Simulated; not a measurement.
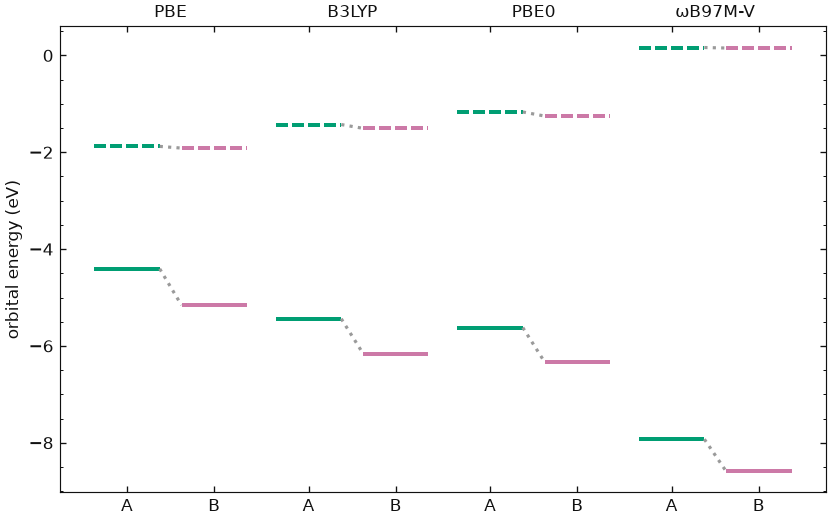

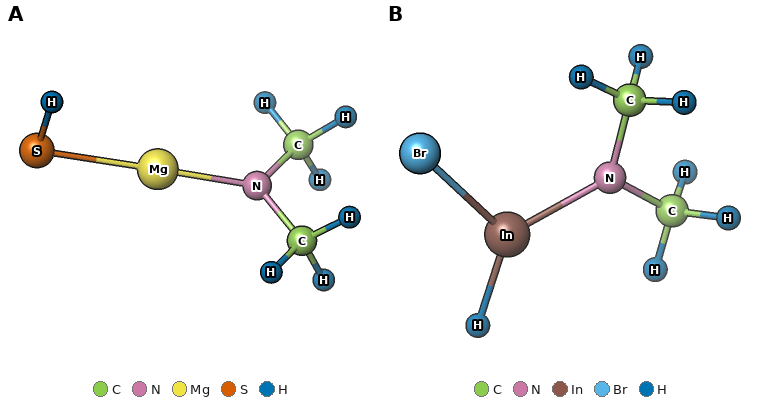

One change: A, C₂H₇MgNS (SMILES C[N](C)[Mg][SH]), becomes B, C₂H₇BrInN (SMILES C[N](C)[InH][Br]). MgHS (bound through Mg) on N is replaced by InHBr (bound through In). HOMO (solid) and LUMO (dashed) computed in def2-TZVPP at PBE0-D4/def2-TZVP geometries, both minima by their frequencies, gas phase. Empty levels above zero depend strongly on the basis.

Q: What does the change do to HOMO and LUMO?

A: PBE: the HOMO falls by 0.75 eV, the LUMO falls by 0.04 eV, and the separation goes from 2.53 to 3.24 eV. B3LYP: the HOMO falls by 0.72 eV, the LUMO falls by 0.08 eV, and the separation goes from 4.01 to 4.65 eV. PBE0: the HOMO falls by 0.71 eV, the LUMO falls by 0.08 eV, and the separation goes from 4.45 to 5.08 eV. ωB97M-V: the HOMO falls by 0.66 eV, the LUMO hardly moves, and the separation goes from 8.09 to 8.74 eV.

Q: Do the functionals agree on the effect?

A: They agree on the direction for both levels; the HOMO shift lies between −0.75 and −0.66 eV and the LUMO shift between −0.08 and −0.01 eV, while the separations themselves differ by up to 5.6 eV between functionals.

Note: core potentials past krypton; spin-orbit coupling is left out, and with In it can shift these values; one conformer of each flexible molecule.
